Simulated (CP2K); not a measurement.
**C16H21B (SMILES C=C(C)[C@]12C[C@](B3/C=C\C=C/[C@H](C)/C=C\3)(C1)C2): AM1**

Aim: the vertical electron affinity of C16H21B at AM1, from 2 runs. 

Program for the calculation: CP2K 2026.2.

3 further runs of the same task are left out: 3 set aside as unsound or not needed.

### Step 1. The molecule

C16H21B: 38 atoms, total charge 0, spin state singlet. As SMILES, `C=C(C)[C@]12C[C@](B3/C=C\C=C/[C@H](C)/C=C\3)(C1)C2`. The coordinates come from a GFN2-xTB relaxation. This is one conformer, not always the lowest.

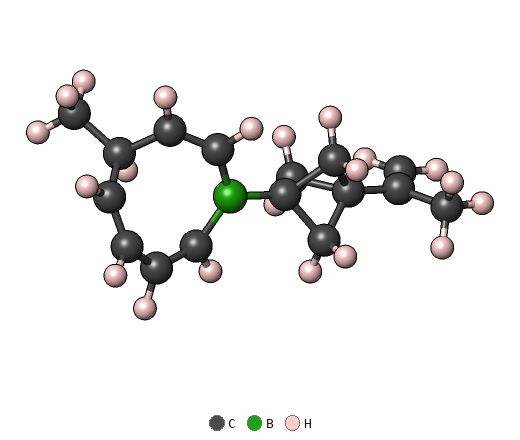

The structure, seen from a chosen angle (carbon dark grey, boron green, hydrogen pink).

### Step 2. Energy and gradient at AM1

mol.inp reads:

```
&GLOBAL
  PROJECT_NAME mol
  RUN_TYPE ENERGY_FORCE
  PRINT_LEVEL MEDIUM
&END GLOBAL

&FORCE_EVAL
  METHOD QUICKSTEP
  &DFT
    &QS
      METHOD AM1
      EPS_DEFAULT 1.0E-10
      &SE
        &COULOMB
          CUTOFF [angstrom] 50
          RC_RANGE [angstrom] 0
        &END COULOMB
        &EXCHANGE
          CUTOFF [angstrom] 50
          RC_RANGE [angstrom] 0
        &END EXCHANGE
      &END SE
    &END QS
    &POISSON
      PERIODIC NONE
      POISSON_SOLVER ANALYTIC
    &END POISSON
    &SCF
      SCF_GUESS ATOMIC
      EPS_SCF 1.0E-06
      MAX_SCF 100
      ADDED_MOS 8
      &DIAGONALIZATION
        ALGORITHM STANDARD
      &END DIAGONALIZATION
      &MIXING
        METHOD DIRECT_P_MIXING
        ALPHA 0.4
      &END MIXING
    &END SCF
    &PRINT
      &MOMENTS
        PERIODIC F
        REFERENCE COM
        MAX_MOMENT 1
      &END MOMENTS
      &MO ON
        ENERGIES T
        OCCUPATION_NUMBERS T
        NDIGITS 6
        &EACH
          QS_SCF 0
        &END EACH
        ADD_LAST NUMERIC
      &END MO
      &HIRSHFELD OFF
      &END HIRSHFELD
    &END PRINT
  &END DFT
  &SUBSYS
    &CELL
      ABC 27.4 21.6 20.1
      PERIODIC NONE
    &END CELL
    &COORD
      C     -4.711680     1.110210     1.119660
      C     -4.180470     0.389820     0.143100
      C     -4.995290    -0.249510    -0.940570
      C     -2.719050     0.162210     0.050360
      C     -1.630680     0.626130     1.029550
      C     -0.860240    -0.137100    -0.089750
      B      0.698870    -0.344350    -0.130220
      C      1.245310    -1.484830     0.753850
      C      2.401020    -2.184720     0.694590
      C      3.594160    -1.921060    -0.066810
      C      4.170890    -0.733200    -0.278750
      C      3.630040     0.569390     0.217500
      C      4.729670     1.578290     0.526610
      C      2.759740     0.988800    -0.930020
      C      1.497920     0.574320    -1.079440
      C     -1.991250    -1.195880     0.006480
      C     -1.779530     0.610900    -1.087770
      H     -4.102390     1.557220     1.886520
      H     -5.773080     1.280820     1.189730
      H     -4.672850     0.115380    -1.915180
      H     -4.853520    -1.329820    -0.925940
      H     -6.052490    -0.031260    -0.814410
      H     -1.445360     1.696720     1.093350
      H     -1.628950     0.170760     2.018030
      H      0.515210    -1.912810     1.437540
      H      2.463750    -3.109960     1.264280
      H      4.112270    -2.807350    -0.416610
      H      5.087440    -0.679860    -0.851590
      H      3.010890     0.393770     1.101200
      H      5.346850     1.757990    -0.351910
      H      5.368280     1.208960     1.326180
      H      4.294420     2.524070     0.841760
      H      3.238190     1.626750    -1.664690
      H      0.965410     0.965110    -1.941130
      H     -2.036670    -1.797320     0.912650
      H     -2.145300    -1.814100    -0.876340
      H     -1.627850     1.683810    -1.192120
      H     -1.923730     0.141670    -2.059690
    &END COORD
    &TOPOLOGY
      &CENTER_COORDINATES
      &END CENTER_COORDINATES
    &END TOPOLOGY
  &END SUBSYS
  &PRINT
    &FORCES ON
    &END FORCES
  &END PRINT
&END FORCE_EVAL
```

Run with:

```sh
$ OMP_NUM_THREADS=1 cp2k.psmp -i mol.inp -o mol.out
```

The program printed (excerpt; [...] marks lines left out):

```text
CP2K| version string:                                       CP2K version 2026.2
[...]
 GLOBAL| Method name                                                        CP2K
[...]
 GLOBAL| Run type                                                   ENERGY_FORCE
[...]
                             - Atoms:                                         38
[...]
                             - Spherical basis functions:                     89
[...]
 Number of electrons:                                                         88
[...]
     1 P_Mix/Diag. 0.40E+00    0.0     0.82894000       -59.7441027837 -5.97E+01
[...]
    16 DIIS/Diag.  0.84E-07    0.0     0.00000011       -88.2360131137 -6.93E-12
  *** SCF run converged in    16 steps ***
  Core-core repulsion energy [eV]:                          14145.73719425063791
  Core Hamiltonian energy [eV]:                             -3659.77530295060660
  Two-electron integral energy [eV]:                       -25773.97182821606839
  Electronic energy [eV]:                                  -16546.76121705864352
  Total energy [eV]:                                        -2401.02402280800425
  Atomic reference energy [eV]:                              2407.99378744199066
  Heat of formation [kcal/mol]:                               160.72660345345301
[...]
 SE_DIPOLE| Moment [Debye]         -1.20631182       0.15562153       0.17877282
 SE_DIPOLE| Derivative [a.u.]       0.00000000       0.00000000       0.00000000
 ENERGY| Total FORCE_EVAL ( QS ) energy [hartree]            -88.236013113662523
 FORCES| Atomic forces [hartree/bohr]
 FORCES|   Atom     x               y               z               |f|
 FORCES|      1 -1.66922374E-03 -1.75969161E-04 -5.75624996E-04   1.77443432E-03
 FORCES|      2  2.52778071E-02 -1.70394096E-02 -2.10950870E-02   3.70717103E-02
 FORCES|      3  1.61295683E-02  1.18508714E-02  2.03835477E-02   2.85673790E-02
 FORCES|      4 -5.19719895E-02  6.39153243E-03  4.62742170E-04   5.23655756E-02
 FORCES|      5  1.08303746E-02  1.64318756E-02  2.81205776E-02   3.43230306E-02
 FORCES|      6  4.77979266E-02 -5.58543149E-03  1.65669821E-03   4.81516716E-02
 FORCES|      7 -1.84008506E-02  2.44704562E-03 -4.86283082E-04   1.85692167E-02
 FORCES|      8  1.42381674E-02 -1.90837260E-03 -1.66528465E-02   2.19928305E-02
 FORCES|      9 -1.26119027E-02  1.98526112E-02 -9.10859041E-03   2.52220673E-02
 FORCES|     10 -3.67861953E-03  6.99831733E-03  6.89430797E-03   1.04900033E-02
 FORCES|     11 -1.62107765E-04  4.58499622E-05  1.28691176E-02   1.28702202E-02
 FORCES|     12  1.20936352E-02  3.01895209E-04 -2.69748850E-02   2.95633485E-02
 FORCES|     13 -1.82495341E-02 -1.69672307E-02 -6.36755114E-03   2.57192170E-02
[...]
```

It took 1.1 s on 1 thread of AMD EPYC 9R14 (Zen 4), shared host; peak memory 0.19 GiB.

### Step 3. The doublet anion at the same level

job.inp reads:

```
&GLOBAL
  PROJECT job
  RUN_TYPE ENERGY_FORCE
  PRINT_LEVEL MEDIUM
&END GLOBAL
&FORCE_EVAL
  METHOD QS
  &DFT
    CHARGE -1
    MULTIPLICITY 2
    UKS T
    &QS
      METHOD AM1
      EPS_DEFAULT 1.0E-10
      &SE
        &COULOMB
          CUTOFF [angstrom] 50
          RC_RANGE [angstrom] 0
        &END COULOMB
        &EXCHANGE
          CUTOFF [angstrom] 50
          RC_RANGE [angstrom] 0
        &END EXCHANGE
      &END SE
    &END QS
    # no periodic images
    &POISSON
      PERIODIC NONE
      POISSON_SOLVER ANALYTIC
    &END POISSON
    &SCF
      SCF_GUESS ATOMIC
      EPS_SCF 1.0E-06
      MAX_SCF 150
      ADDED_MOS 4
      &DIAGONALIZATION
        ALGORITHM STANDARD
      &END DIAGONALIZATION
      &MIXING
        METHOD DIRECT_P_MIXING
        ALPHA 0.4
      &END MIXING
    &END SCF
    # extra output
    &PRINT
      &MOMENTS
        PERIODIC F
        REFERENCE COM
        MAX_MOMENT 1
      &END MOMENTS
      &MO ON
        ENERGIES T
        OCCUPATION_NUMBERS T
        NDIGITS 6
        &EACH
          QS_SCF 0
        &END EACH
        ADD_LAST NUMERIC
      &END MO
      &HIRSHFELD OFF
      &END HIRSHFELD
    &END PRINT
  &END DFT
  &SUBSYS
    &CELL
      ABC 27.4 21.6 20.1
      PERIODIC NONE
    &END CELL
    &COORD
      C     -4.711680     1.110210     1.119660
      C     -4.180470     0.389820     0.143100
      C     -4.995290    -0.249510    -0.940570
      C     -2.719050     0.162210     0.050360
      C     -1.630680     0.626130     1.029550
      C     -0.860240    -0.137100    -0.089750
      B      0.698870    -0.344350    -0.130220
      C      1.245310    -1.484830     0.753850
      C      2.401020    -2.184720     0.694590
      C      3.594160    -1.921060    -0.066810
      C      4.170890    -0.733200    -0.278750
      C      3.630040     0.569390     0.217500
      C      4.729670     1.578290     0.526610
      C      2.759740     0.988800    -0.930020
      C      1.497920     0.574320    -1.079440
      C     -1.991250    -1.195880     0.006480
      C     -1.779530     0.610900    -1.087770
      H     -4.102390     1.557220     1.886520
      H     -5.773080     1.280820     1.189730
      H     -4.672850     0.115380    -1.915180
      H     -4.853520    -1.329820    -0.925940
      H     -6.052490    -0.031260    -0.814410
      H     -1.445360     1.696720     1.093350
      H     -1.628950     0.170760     2.018030
      H      0.515210    -1.912810     1.437540
      H      2.463750    -3.109960     1.264280
      H      4.112270    -2.807350    -0.416610
      H      5.087440    -0.679860    -0.851590
      H      3.010890     0.393770     1.101200
      H      5.346850     1.757990    -0.351910
      H      5.368280     1.208960     1.326180
      H      4.294420     2.524070     0.841760
      H      3.238190     1.626750    -1.664690
      H      0.965410     0.965110    -1.941130
      H     -2.036670    -1.797320     0.912650
      H     -2.145300    -1.814100    -0.876340
      H     -1.627850     1.683810    -1.192120
      H     -1.923730     0.141670    -2.059690
    &END COORD
    &TOPOLOGY
      &CENTER_COORDINATES
      &END CENTER_COORDINATES
    &END TOPOLOGY
  &END SUBSYS
  &PRINT
    &FORCES ON
    &END FORCES
  &END PRINT
&END FORCE_EVAL
```

Run with:

```sh
$ OMP_NUM_THREADS=1 cp2k.psmp -i job.inp -o job.out
```

The program printed (excerpt; [...] marks lines left out):

```text
CP2K| version string:                                       CP2K version 2026.2
[...]
 GLOBAL| Method name                                                        CP2K
[...]
 GLOBAL| Run type                                                   ENERGY_FORCE
[...]
                             - Atoms:                                         38
[...]
                             - Spherical basis functions:                     89
[...]
 Number of electrons:                                                         45
[...]
     1 P_Mix/Diag. 0.40E+00    0.0     0.41555267       -59.9552480938 -6.00E+01
[...]
    33 DIIS/Diag.  0.26E-06    0.0     0.00000098       -88.2594733532  1.03E-11
  *** SCF run converged in    33 steps ***
  Core-core repulsion energy [eV]:                          14145.73719425063791
  Core Hamiltonian energy [eV]:                             -3678.29183907979632
  Two-electron integral energy [eV]:                       -25738.21552712240373
  Electronic energy [eV]:                                  -16547.39960264099864
  Total energy [eV]:                                        -2401.66240839035981
  Atomic reference energy [eV]:                              2407.99378744199066
  Heat of formation [kcal/mol]:                               146.00508102996523
[...]
 SE_DIPOLE| Moment [Debye]          6.71407756      -2.95067024       0.77822683
 SE_DIPOLE| Derivative [a.u.]       0.00000000       0.00000000       0.00000000
 ENERGY| Total FORCE_EVAL ( QS ) energy [hartree]            -88.259473353165163
[...]
```

Wall time 1.2 s (1 thread of AMD EPYC 9R14 (Zen 4), shared host); peak memory 0.19 GiB.

### Step 4. Summary of results

At AM1:

| quantity | value |
| --- | --- |
| singlet C16H21B: total energy | -88.23601 Eh |
| singlet C16H21B: dipole moment | 1.23 D |
| singlet C16H21B: HOMO energy | -9.33 eV |
| singlet C16H21B: LUMO energy | 0.01 eV |
| singlet C16H21B: HOMO–LUMO gap | 9.33 eV |
| singlet C16H21B: heat of formation at this unrelaxed shape | 160.7 kcal/mol |
| singlet C16H21B: largest force on an atom | 2.693 eV/Å |
| doublet anion: total energy | -88.25947 Eh |
| doublet anion: HOMO energy (highest over α and β) | -1.25 eV |
| doublet anion: LUMO energy (lowest over α and β) | 3.75 eV |
| doublet anion: heat of formation at this unrelaxed shape | 146.0 kcal/mol |
| doublet anion: largest force on an atom | 4.069 eV/Å |
| vertical electron affinity (to the doublet anion) | 0.638 eV |

At fixed nuclei the extra electron is bound by 0.64 eV (14.7 kcal/mol). The largest force (singlet C16H21B) is 2.69 eV/Å: the shape isn't a stationary point for this species at this level. A minimal valence basis can't be trusted even for the sign of an electron affinity.
